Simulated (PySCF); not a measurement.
# triplet C3H6O: levels of theory compared

Wanted: a comparison of 6 runs (UHF/STO-3G, UB2PLYP/6-31G*, UCAM-B3LYP/6-31G*, UM06-2X/6-31G*, UM06-L/6-31G*, USCS-MP2/6-31G*) of triplet C3H6O. Input form: a Python script.

Program for the calculation: PySCF 2.14.0.

2 further runs of the same task are left out: 2 set aside as unsound or not needed.

**1. The structure to begin with**

C3H6O has 10 atoms, charge 0, and is taken as a triplet. As SMILES of the parent species, `C1COC1`. The coordinates come from a PBE0-D4/def2-TZVP relaxation. That shape belongs to the parent species and isn't relaxed for this state.

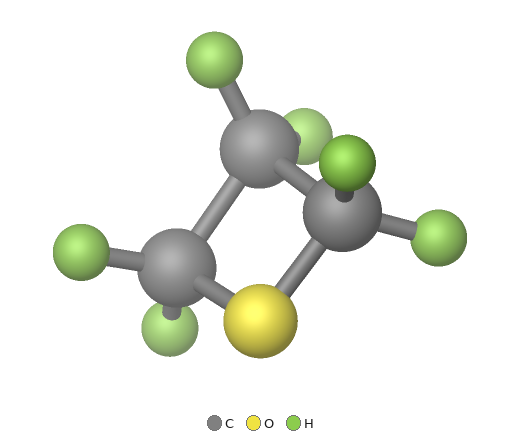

The structure, seen from a chosen angle (carbon grey, oxygen yellow, hydrogen green).

**2. The energy at UHF/STO-3G (run 1)**

File job.py:

```python
from pyscf import gto

molecule = gto.Mole()
molecule.atom = '''
C   -0.599130   0.517750  -0.075190
C   -0.419380  -0.997090   0.061270
O    1.008280  -0.871970   0.109830
C    0.930030   0.555770   0.001820
H   -1.025190   0.851830  -1.020120
H   -1.121860   1.003500   0.747450
H   -0.819130  -1.441330   0.978800
H   -0.745780  -1.595590  -0.795340
H    1.348230   1.052830   0.883310
H    1.443940   0.924300  -0.891830
'''
molecule.spin = 2
molecule.max_memory = 1860
molecule.basis = 'sto-3g'
molecule.verbose = 3
molecule.build()

myscf = molecule.UHF()
myscf.conv_tol = 1e-10
myscf.kernel()
if not myscf.converged:
    myscf = myscf.newton().run(myscf.mo_coeff, myscf.mo_occ)

etot = myscf.e_tot
print('E(%s) = %.9f' % ('HF', etot))
```

Started as:

```console
$ OMP_NUM_THREADS=1 python job.py
```

Standard output:

```text
WARN: HOMO 0.338528952174921 >= LUMO -0.251902775482571

converged SCF energy = -189.211697282745  <S^2> = 2.0159135  2S+1 = 3.0105903
E(HF) = -189.211697283
```

Wall time 1.2 s (1 thread of Arm Neoverse V1, shared host); peak memory 0.12 GiB.

**3. A single-point energy at UB2PLYP/6-31G(d) (spherical functions) (run 2)**

File run.py:

```python
from pyscf import gto, dft, mp

mol = gto.M(
    atom='''
C     -1.132192     0.978406    -0.142089
C     -0.792513    -1.884227     0.115784
O      1.905373    -1.647784     0.207549
C      1.757502     1.050253     0.003439
H     -1.937328     1.609725    -1.927747
H     -2.120008     1.896340     1.412476
H     -1.547931    -2.723719     1.849664
H     -1.409320    -3.015228    -1.502975
H      2.547785     1.989560     1.669214
H      2.728651     1.746674    -1.685314
''',
    charge=0,
    max_memory=1860,
    unit='bohr',
    spin=2,
    verbose=3,
    basis='6-31g*',
)

ks = dft.UKS(mol)
ks.xc = '0.53*HF + 0.47*B88, 0.73*LYP'
ks.conv_tol = 1e-10
ks.grids.level = 5
ks.kernel()
if not ks.converged:
    ks = ks.newton().run(ks.mo_coeff, ks.mo_occ)

pt = mp.MP2(ks, frozen=4).run()
e_tot = ks.e_tot + 0.27 * pt.e_corr
print('PT2 part  %.8f' % (0.27 * pt.e_corr))
print('Final energy', e_tot)
```

Started as:

```console
$ OMP_NUM_THREADS=1 python run.py
```

Standard output:

```text
WARN: HOMO 0.0593481770888267 >= LUMO -0.310873475037003

WARN: HOMO 0.0149200882124241 >= LUMO -0.0791606382326573

WARN: HOMO -0.0112606464456535 >= LUMO -0.139201824910871

WARN: HOMO -0.0189013319595985 >= LUMO -0.110864786506459

WARN: HOMO -0.0196090980298309 >= LUMO -0.09900335636853

WARN: HOMO -0.0215969685609125 >= LUMO -0.0928152413220134

WARN: HOMO -0.0218835636235948 >= LUMO -0.0924058749547516

WARN: HOMO -0.0219385724413779 >= LUMO -0.0919860065111147

WARN: HOMO -0.0219834129626708 >= LUMO -0.0919476577082441

WARN: HOMO -0.0219802225750647 >= LUMO -0.0919078669086901

WARN: HOMO -0.0220067882900525 >= LUMO -0.0919174470388473

WARN: HOMO -0.0220006548036835 >= LUMO -0.0918960569695

WARN: HOMO -0.0220024886182673 >= LUMO -0.0918904033165986

WARN: HOMO -0.0220027340908806 >= LUMO -0.0918914136896474

WARN: HOMO -0.0220025945982205 >= LUMO -0.0918910731632101

WARN: HOMO -0.022002250425381 >= LUMO -0.0918906414222209

converged SCF energy = -192.42250029675  <S^2> = 2.0093071  2S+1 = 3.0061983
E(UMP2) = -193.106019740264  E_corr = -0.683519443513337
E(SCS-UMP2) = -193.086967314128  E_corr = -0.664467017377698
PT2 part  -0.18455025
Final energy -192.60705054649887
```

Run time: 36 s. Hardware: 1 thread of Arm Neoverse V1, shared host; peak memory 0.37 GiB.

Runs 3 to 5 aren't shown in full; the table further down has their settings and results.

**4. A single-point energy at USCS-MP2/6-31G(d) (spherical functions) (run 6)**

File input.py:

```python
from pyscf import gto, mp

mol = gto.M(
    atom='''
C   -0.599130   0.517750  -0.075190
C   -0.419380  -0.997090   0.061270
O    1.008280  -0.871970   0.109830
C    0.930030   0.555770   0.001820
H   -1.025190   0.851830  -1.020120
H   -1.121860   1.003500   0.747450
H   -0.819130  -1.441330   0.978800
H   -0.745780  -1.595590  -0.795340
H    1.348230   1.052830   0.883310
H    1.443940   0.924300  -0.891830
''',
    verbose=4,
    spin=2,
    max_memory=1860,
    charge=0,
    basis='6-31g*',
)

mf = mol.UHF()
mf.conv_tol = 1e-10
mf.kernel()
if not mf.converged:
    mf = mf.newton().run(mf.mo_coeff, mf.mo_occ)

pt = mp.MP2(mf, frozen=4).run()
etot = mf.e_tot + 1.2 * pt.e_corr_os + pt.e_corr_ss / 3
print('Final energy', etot)
```

Started as:

```console
$ OMP_NUM_THREADS=1 python input.py
```

Standard output:

```text
PySCF version 2.14.0

[... 45 lines left out ...]
WARN: HOMO 0.138597113689276 >= LUMO -0.292712791847758
[... 5 lines left out ...]
WARN: HOMO -0.0560198988931249 >= LUMO -0.06939840206888
[... 5 lines left out ...]
WARN: HOMO -0.0585345976278533 >= LUMO -0.0768860765343256
[... 70 lines left out ...]
converged SCF energy = -191.628076359502  <S^2> = 2.0166367  2S+1 = 3.0110707
[... 1 line left out ...]
******** <class 'pyscf.mp.ump2.UMP2'> ********
nocc = (np.int64(13), np.int64(11)), nmo = (64, 64)
frozen orbitals 4
E(UMP2) = -192.173944788793  E_corr = -0.545868429290477
E(SCS-UMP2) = -192.160203676817  E_corr = -0.532127317314376
E_corr(same-spin) = -0.141824766731765
E_corr(oppo-spin) = -0.404043662558712
Final energy -192.16020367681676
```

It took 2.5 s on 1 thread of Arm Neoverse V1, shared host; peak memory 0.16 GiB.

**5. Overview of the runs**

| run | level | frozen core orbitals | integration grid | energy (Eh) | dipole moment (D) of the reference | ⟨S²⟩ | wall time |
| --- | --- | --- | --- | --- | --- | --- | --- |
| 1 | UHF/STO-3G | – | – | -189.211697 | 0.35 | 2.016 | 1.2 s |
| 2 | UB2PLYP/6-31G* (spherical functions) | 4 | 5 | -192.607051 | 0.46 | 2.009 | 36 s |
| 3 | UCAM-B3LYP/6-31G* (spherical functions) | – | 5 | -192.733021 | 0.58 | 2.006 | 46 s |
| 4 | UM06-2X/6-31G* (spherical functions) | – | 5 | -192.733178 | 0.57 | 2.005 | 70 s |
| 5 | UM06-L/6-31G* (spherical functions) | – | 5 | -192.807710 | 0.77 | 2.005 | 65 s |
| 6 | USCS-MP2/6-31G* (spherical functions) | 4 | – | -192.160204 | 0.37 | 2.017 | 2.5 s |

**6. What came out**

```
                                                         quantity          value
                                              run 6: total energy  -192.16020 Eh
                      run 6: dipole moment (Hartree–Fock density)         0.37 D
run 6: HOMO energy (Hartree–Fock orbitals) (highest over α and β)       -1.82 eV
 run 6: LUMO energy (Hartree–Fock orbitals) (lowest over α and β)        1.47 eV
               run 6: correlation energy (4 core orbitals frozen)     -532.1 mEh
                         run 6: ⟨S²⟩ of the reference determinant          2.017
```

In words: Over runs 1, 2, 3, 4, 5 the dipole moment (its size) runs from 0.35 D (UHF/STO-3G) to 0.77 D (UM06-L/6-31G*). The two ends differ in method and basis. The two dipoles point in opposite directions. Totals of different functionals can't be ranked against each other. In run 1 the basis is minimal, so the values are rough. All runs together took 3.7 min, the longest 70 s.
